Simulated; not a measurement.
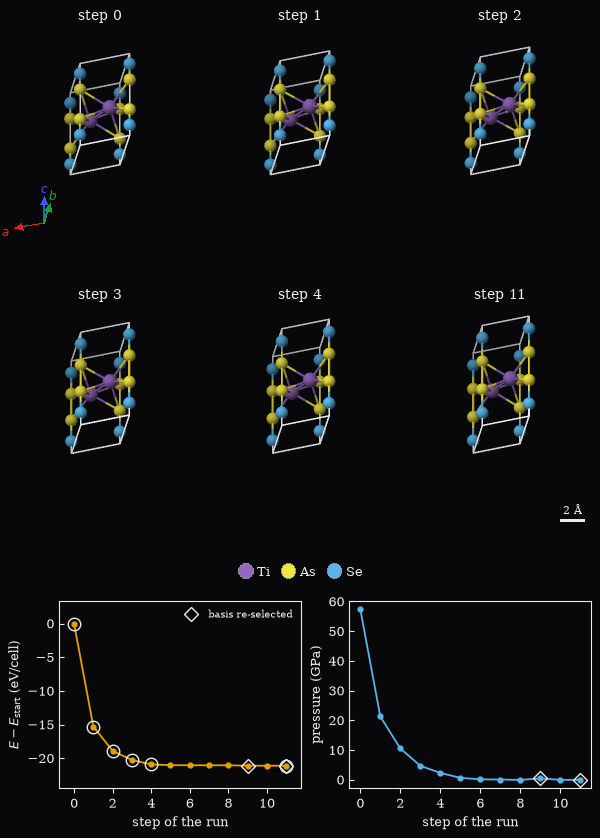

Frames of a relaxation of a crystal of TiAsSe (a generated structure, set up in P6/mmm) (coarse preliminary run), marked on the history of the run. A ball-and-stick model of the cell of the calculation, seen from a free direction.

All numbers below come from DFT PBE, scalar-relativistic, plane waves, PAW. Set-up: plane-wave cutoff 420 eV; k-point mesh 6 × 6 × 2; occupations gaussian; smearing width 0.1 eV; collinear spin; cell and atoms relaxed; force threshold 0.04 eV/Å; at most 70 steps.

Describe the path.

Answer. The largest moves relative to the cell, 0.43 Å, are those of As atoms. By element the largest moves are As 0.43 Å, Se 0.01 Å. Ti stays in place. The volume changes by +8.4 %, with a = b 4.445 → 4.186 Å (−5.8 %), c 8.407 → 10.275 Å (+22.2 %). Near-neighbour distances that change, for instance: As–Se 1.621 → 2.427 Å, Se–Se 2.111 → 2.551 Å, As–As 3.053 → 2.869 Å, As–Ti 2.986 → 2.810 Å. The space group stays P6/mmm (No. 191). Over 9 accepted moves (11 points after the start) the energy falls by 21.103 eV per cell of the calculation. The largest force component goes from 43 to 0.0091 eV/Å. Pressure: 57.36 GPa at the start and −0.03 GPa at the end. The SCF was repeated twice at an unchanged geometry on a basis and grid sized afresh for the cell, which shifted the energy by 53.8 meV per cell of the calculation at most. The program noted that the starting moments weren't kept. The run may lie on a higher electronic state than the lowest, so the end point isn't shown to be the ground-state structure. From step 0 to 1: As atoms move most (0.20 Å), volume +3.0 %, energy −15.284 eV per cell of the calculation. From step 1 to 2: As atoms move most (0.12 Å), volume +3.3 %, energy −3.613 eV per cell of the calculation. From step 2 to 3: As atoms move most (0.02 Å), volume +2.0 %, energy −1.352 eV per cell of the calculation. From step 3 to 4: volume −1.4 %, energy −0.659 eV per cell of the calculation. From step 4 to 11: Se atoms move most (0.06 Å), volume +1.2 %, energy −0.194 eV per cell of the calculation.

```csv
step,"E − E(0), meV/atom","largest force component, eV/Å","pressure, GPa","volume, Å³/atom",note
0,0.00,43.3138,57.36,23.978,
1,-2547.37,11.3108,21.33,24.707,
2,-3149.57,4.9208,10.53,25.520,
3,-3374.96,2.1207,4.72,26.023,
4,-3484.87,0.8417,2.31,25.669,
5,-3503.99,0.3196,0.65,25.854,
6,-3505.53,0.1397,0.15,25.995,
7,-3506.56,0.0888,0.07,25.957,
8,-3507.25,0.0143,-0.05,25.906,
9,-3516.21,0.0207,0.47,25.906,"same geometry, new basis"
10,-3517.21,0.0091,-0.03,25.987,
11,-3517.21,0.0091,-0.03,25.987,"same geometry, new basis"
```

Limits of the set-up: the k-point mesh is coarse for a cell with partly filled bands.

The PBE cell relaxation behind this (6 atoms in its input) took 16 min of wall time on one thread of Intel Xeon at 2.5 GHz (Skylake/Cascade Lake), with a peak memory of 0.87 GiB. The command was `dft run input.yaml --threads 1 --pin off --max-ram 2560MiB --backend cpu --events-out ev --progress --plain --runs-dir out`. The host was shared, so the time is rough. The program was a development build.
